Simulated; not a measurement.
CH₂ClNOSi (SMILES O[SiH]1N=C1Cl)

```json
{"atom": "O", "x (Å)": "-0.5549", "y (Å)": "-0.8307", "z (Å)": "1.5302"}
{"atom": "Si", "x (Å)": "0.3976", "y (Å)": "-0.4937", "z (Å)": "0.2605"}
{"atom": "N", "x (Å)": "-0.2577", "y (Å)": "-0.2869", "z (Å)": "-1.3713"}
{"atom": "C", "x (Å)": "0.1582", "y (Å)": "0.8219", "z (Å)": "-0.8906"}
{"atom": "Cl", "x (Å)": "0.0931", "y (Å)": "2.3795", "z (Å)": "-1.6113"}
{"atom": "H", "x (Å)": "-1.4438", "y (Å)": "-0.4694", "z (Å)": "1.5504"}
{"atom": "H", "x (Å)": "1.6687", "y (Å)": "-1.1888", "z (Å)": "0.4861"}
```

Geometry: PBE0-D4/def2-TZVP.

Computed with RKS PBE0-D4/def2-TZVPP.

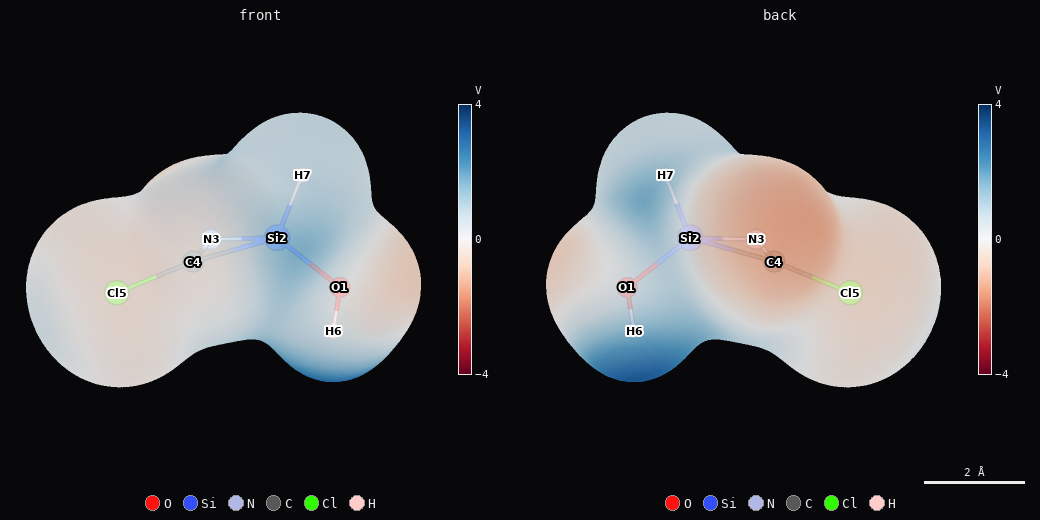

Figure 1. The molecular electrostatic potential painted on the density surface at 0.002 e/bohr³, seen from the front and from behind; the colour scale runs from red (negative) to blue (positive).

Q: Describe the electrostatic potential map.

A: The most negative region (about −1.6 V) lies over N3, the most positive (about +3.2 V) over H6. Cl5 shows a σ-hole: about +0.6 V at the tip opposite its bond, against about −0.4 V on its flanks. N3 is a likely acceptor of a hydrogen bond.

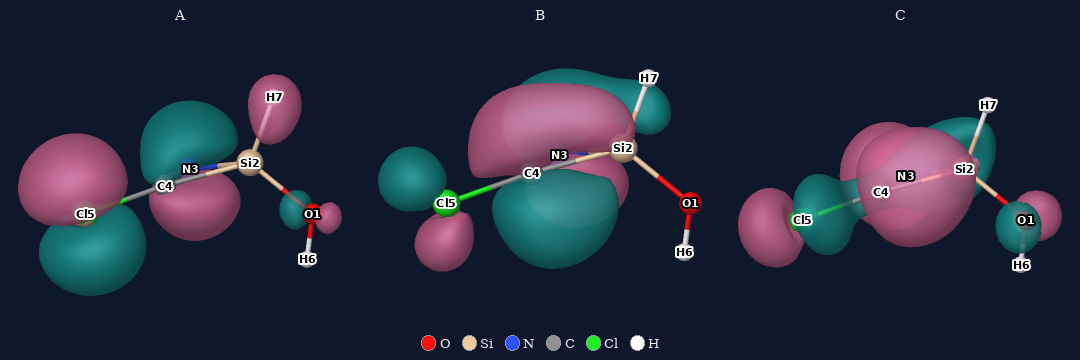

Figure 2. Three frontier orbitals at ±0.1 Å⁻³ᐟ² (teal and pink are the two phases), in no order.

Q: Order the three orbitals by energy and name them.

A: A is the HOMO−1 (−8.96 eV). Its weight (Hirshfeld) is mainly on Cl5 (about 55 %), N3 (about 25 %) and C4 (about 10 %). C is the HOMO (−7.11 eV). It lies mainly on N3 (about 40 %), C4 (about 20 %), Si2 (about 20 %) and Cl5 (about 15 %). B is the LUMO (−0.97 eV). Its weight (Hirshfeld) is mainly on C4 (about 35 %), N3 (about 35 %), Si2 (about 15 %) and Cl5 (about 10 %); π-antibonding (π*) across C4–N3.

Q: What is the HOMO–LUMO gap?

A: 6.14 eV between the orbital energies.

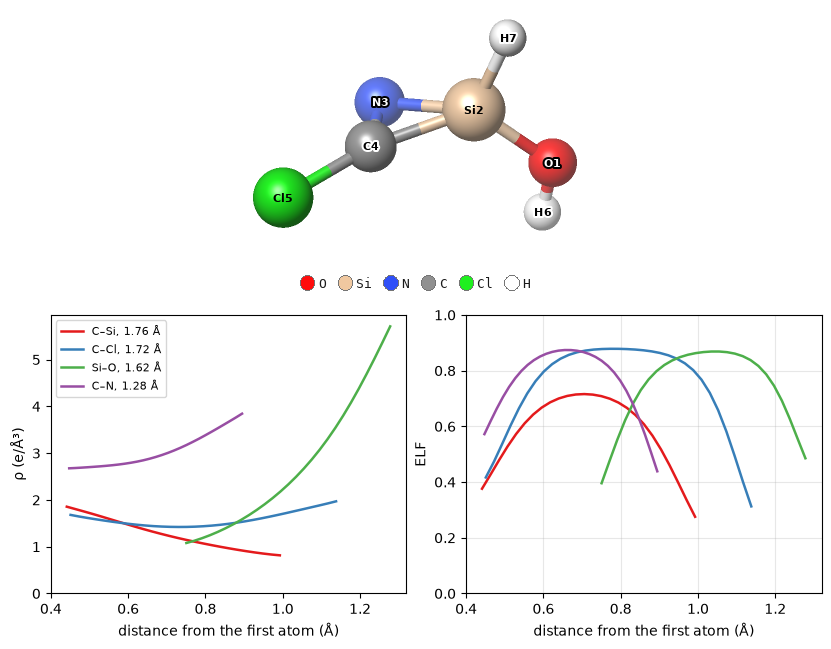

Figure 3. Electron density and ELF along straight lines between neighbouring atoms. The curves leave out the atomic cores. The structure is drawn too.

Q: What can be read from the curves?

A: C–Si (1.76 Å): ρ is about 0.94 e/Å³ halfway; the ELF peaks at about 0.70 between the atoms.
C–Cl (1.72 Å): ρ at the midpoint is about 1.5 e/Å³; the ELF peaks at about 0.90 between the atoms (a covalent bond).
Si–O (1.62 Å): ρ at the midpoint is about 1.2 e/Å³; the ELF peaks at about 0.85 between the atoms (a short, strongly polar bond).
C–N (1.28 Å): ρ is about 2.8 e/Å³ halfway; the ELF peaks at about 0.85 between the atoms: a covalent bond.

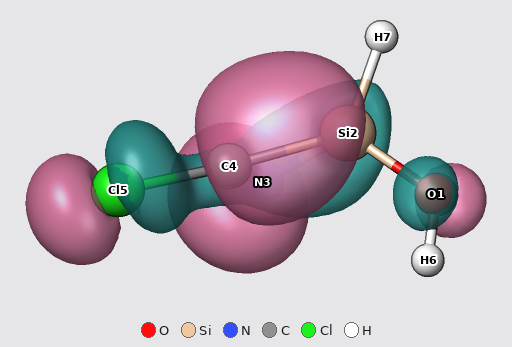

Figure 4. The HOMO at ±0.1 Å⁻³ᐟ² (teal and pink are the two phases), seen at a tilt.

Q: What is the character of this orbital?

A: By Hirshfeld shares it lies mainly on N3 (about 40 %), C4 (about 20 %), Si2 (about 20 %) and Cl5 (about 15 %). Its energy is −7.11 eV.

Run time: the PBE0-D4/def2-TZVPP single point behind this (7 atoms in its input) took 3 s on 2 threads of Intel Xeon at 2.6 GHz. Command: `dft run in.yaml --threads 2 --pin off --events-out ev --progress --plain --max-ram 4352MiB`. The host was shared, so the time is rough. The program was a development build.
